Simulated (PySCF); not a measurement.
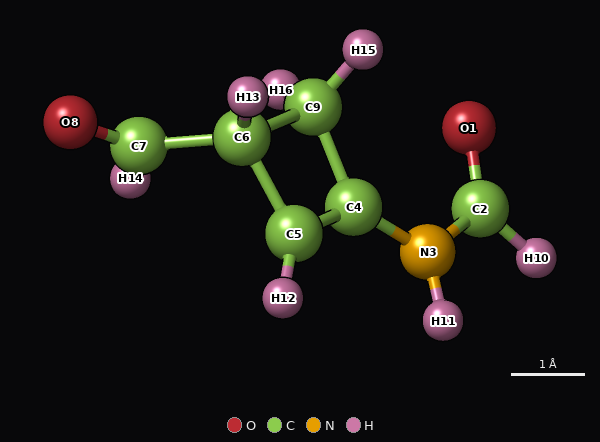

Figure 1. The structure as given in the input (ball-and-stick view, seen at a tilt; atoms are numbered from 1 in the order of the input). Bond lengths as drawn: C–C 1.34 to 1.56 Å, C–H 1.07 to 1.11 Å, C–N 1.36 to 1.38 Å, C–O 1.20 Å and H–N 1.01 Å.

# Run report: C6H7NO2, spin–spin coupling calculation

The run: spin–spin coupling calculation of C6H7NO2. Method and program: B97-2/STO-3G indirect spin-spin coupling, non-relativistic, gas phase (PySCF 2.14.0).

The geometry comes from this level: GFN2-xTB. It belongs to a series of runs on one base structure; here: B97-2/STO-3G; guess vsap; aux def2-universal-jkfit. Figures and captions count atoms from 1; the log counts them from 0 in places.

### The input
```
{"job": {"kind": "j", "xc": "B97-2", "basis": "STO-3G", "scf": {"guess": "vsap", "aux": "def2-universal-jkfit"}}, "charge": 0, "multiplicity": 1}
O     -2.618415    -0.961442     1.109300
C     -2.794124    -0.221637     0.179928
N     -1.818390     0.438607    -0.503273
C     -0.474381     0.354767    -0.200834
C      0.634156     0.906309    -0.702594
C      1.545213     0.199669     0.284286
C      2.453465    -0.783882    -0.381727
O      3.650754    -0.768680    -0.331692
C      0.239574    -0.412672     0.872515
H     -3.794788     0.006884    -0.231372
H     -2.073681     1.039342    -1.274823
H      0.855697     1.577297    -1.509172
H      2.108309     0.848572     0.956061
H      1.909394    -1.544847    -0.976313
H      0.014608    -0.097026     1.887862
H      0.155010    -1.495174     0.810437
```

The first line tells a small driver script what to run in PySCF; the rest is the geometry in Å.

Hardware: 1 CPU thread, shared host.

Run as:
```bash
OMP_NUM_THREADS=1 python <driver script> task.json out
```

### Output
```
final grid: 138264 points
cycle   1  E = -431.6163009660  dE = -6.133e-02  |g| = 1.404e+00  |ddm| = 3.967e+00
cycle   2  E = -428.0265003709  dE =  3.590e+00  |g| = 3.029e+00  |ddm| = 5.510e+00
cycle   3  E = -431.9907936018  dE = -3.964e+00  |g| = 8.329e-01  |ddm| = 4.696e+00
cycle   4  E = -432.2563789083  dE = -2.656e-01  |g| = 2.085e-01  |ddm| = 1.382e+00
cycle   5  E = -432.2602584255  dE = -3.880e-03  |g| = 1.973e-01  |ddm| = 5.490e-01
cycle   6  E = -432.2721284447  dE = -1.187e-02  |g| = 1.912e-02  |ddm| = 2.564e-01
cycle   7  E = -432.2721868260  dE = -5.838e-05  |g| = 1.371e-02  |ddm| = 3.925e-02
cycle   8  E = -432.2722407550  dE = -5.393e-05  |g| = 2.409e-03  |ddm| = 1.856e-02
cycle   9  E = -432.2722424339  dE = -1.679e-06  |g| = 5.940e-04  |ddm| = 3.375e-03
cycle  10  E = -432.2722425302  dE = -9.627e-08  |g| = 1.824e-04  |ddm| = 9.052e-04
cycle  11  E = -432.2722425427  dE = -1.253e-08  |g| = 2.603e-05  |ddm| = 3.253e-04
cycle  12  E = -432.2722425430  dE = -2.663e-10  |g| = 1.214e-05  |ddm| = 5.918e-05
converged SCF energy = -432.2722425430

Indirect spin-spin couplings (Hz)
  i      j    bonds     total        FC       PSO       DSO        SD
  0 O    9 H    2      1.432    -1.125     2.246     0.311         -
  0 O   10 H    3      2.331     0.442     1.481     0.408         -
  0 O   11 H    5      0.331     0.184    -0.013     0.160         -
  1 C    9 H    1    140.056   138.678     0.040     1.337         -
  1 C   10 H    2     -0.244     0.761    -0.587    -0.418         -
  1 C   12 H    5     -0.406    -0.169     0.003    -0.240         -
  2 N    9 H    2     -8.919    -9.307     0.334     0.054         -
  2 N   10 H    1    -46.308   -45.020    -0.719    -0.570         -
  2 N   11 H    3      0.091    -0.093     0.138     0.046         -
  2 N   12 H    4     -0.217    -0.328    -0.010     0.120         -
  2 N   14 H    3      0.136     0.071     0.027     0.038         -
  2 N   15 H    3      0.159     0.095     0.031     0.033         -
  3 C    9 H    3      4.208     4.654     0.003    -0.449         -
  3 C   10 H    2     -1.759    -0.803    -0.668    -0.288         -
  3 C   11 H    2     -5.986    -4.452    -1.100    -0.433         -
  3 C   12 H    3      6.648     6.975    -0.040    -0.286         -
  3 C   13 H    4      0.282     0.168    -0.023     0.138         -
  3 C   14 H    2     -7.682    -7.846     0.141     0.022         -
  3 C   15 H    2     -7.453    -7.597     0.113     0.031         -
  4 C    9 H    4      0.388     0.661     0.051    -0.324         -
  4 C   10 H    3      0.550     1.113    -0.548    -0.015         -
  4 C   11 H    1    132.923   132.600    -0.803     1.126         -
  4 C   12 H    2     -6.891    -6.920     0.124    -0.095         -
  4 C   13 H    3      0.112    -0.015     0.004     0.123         -
  4 C   14 H    3      5.537     5.976    -0.083    -0.355         -
  4 C   15 H    3      6.527     6.983    -0.080    -0.376         -
  5 C    9 H    5      0.253     0.494     0.050    -0.291         -
  5 C   10 H    4     -0.431    -0.143     0.045    -0.334         -
  5 C   11 H    2     -0.671    -0.314    -0.063    -0.294         -
  5 C   12 H    1    107.029   106.143    -0.366     1.251         -
  5 C   13 H    2     10.665    10.896    -0.212    -0.019         -
  5 C   14 H    2     -3.941    -4.046     0.140    -0.035         -
  5 C   15 H    2     -3.841    -3.970     0.180    -0.051         -
  6 C    9 H    6     -0.154    -0.032     0.048    -0.170         -
  6 C   10 H    5     -0.174    -0.064     0.055    -0.166         -
  6 C   11 H    3      0.599     0.559     0.054    -0.014         -
  6 C   12 H    2     -4.357    -4.100    -0.254    -0.003         -
  6 C   13 H    1    121.876   121.148    -0.562     1.289         -
  6 C   14 H    3      0.944     1.082     0.094    -0.231         -
  6 C   15 H    3      1.640     1.329     0.004     0.307         -
  7 O   10 H    6      0.173     0.001     0.059     0.113         -
  7 O   12 H    3      0.642     0.054     0.588    -0.000         -
  7 O   13 H    2      3.011    -0.923     3.632     0.303         -
  7 O   14 H    4      0.175    -0.056     0.088     0.143         -
  7 O   15 H    4      0.375     0.060     0.218     0.097         -
  8 C    9 H    4     -0.538    -0.243     0.040    -0.336         -
  8 C   10 H    3      3.292     3.787     0.027    -0.522         -
  8 C   11 H    3      6.564     7.152    -0.018    -0.571         -
  8 C   12 H    2     -3.512    -3.545     0.126    -0.093         -
  8 C   13 H    3      0.348     0.192    -0.025     0.181         -
  8 C   14 H    1    105.143   104.435    -0.385     1.094         -
  8 C   15 H    1    104.784   104.056    -0.394     1.123         -
  9 H   10 H    3     -1.090    -0.969    -0.248     0.127         -
  9 H   11 H    5     -0.800     0.005     0.145    -0.951         -
  9 H   12 H    6     -0.908    -0.038     0.202    -1.072         -
  9 H   13 H    7     -0.452    -0.012     0.107    -0.547         -
  9 H   14 H    5     -0.982     0.101     0.171    -1.254         -
  9 H   15 H    5     -0.987     0.097     0.167    -1.251         -
 10 H   11 H    4      1.114     0.883    -0.276     0.507         -
 10 H   12 H    5     -1.111    -0.071     0.230    -1.269         -
 10 H   13 H    6     -0.382     0.000     0.091    -0.473         -
 10 H   14 H    4     -1.994    -0.396     0.272    -1.869         -
 10 H   15 H    4     -2.004    -0.401     0.269    -1.872         -
 11 H   12 H    3      0.157     1.072     0.176    -1.091         -
 11 H   13 H    4     -0.386     0.014     0.097    -0.497         -
 11 H   14 H    4     -2.802    -1.078     0.298    -2.022         -
 11 H   15 H    4     -2.174    -0.431     0.315    -2.058         -
 12 H   13 H    3      6.100     8.277     0.464    -2.641         -
 12 H   14 H    3      2.829     2.595    -0.158     0.391         -
 12 H   15 H    3      0.323     1.856     0.426    -1.960         -
 13 H   14 H    4     -0.980     0.030     0.318    -1.328         -
 13 H   15 H    4      1.745     0.342    -0.386     1.789         -
 14 H   15 H    2    -12.969   -11.609     0.411    -1.771         -
```

### Results in brief

| quantity | value |
| --- | --- |
| outcome | converged |
| total energy | −432.272243 hartree |
| HOMO | −3.84 eV |
| LUMO | 2.25 eV |
| dipole moment | 3.12 D |
| wall time | 5.2 s |
| peak memory | 0.52 GiB |

### Remarks

Settings chosen away from the usual ones: B97-2/STO-3G; guess vsap; aux def2-universal-jkfit.

Hardware: one thread of AMD EPYC 7B13. The machine was shared with other jobs.
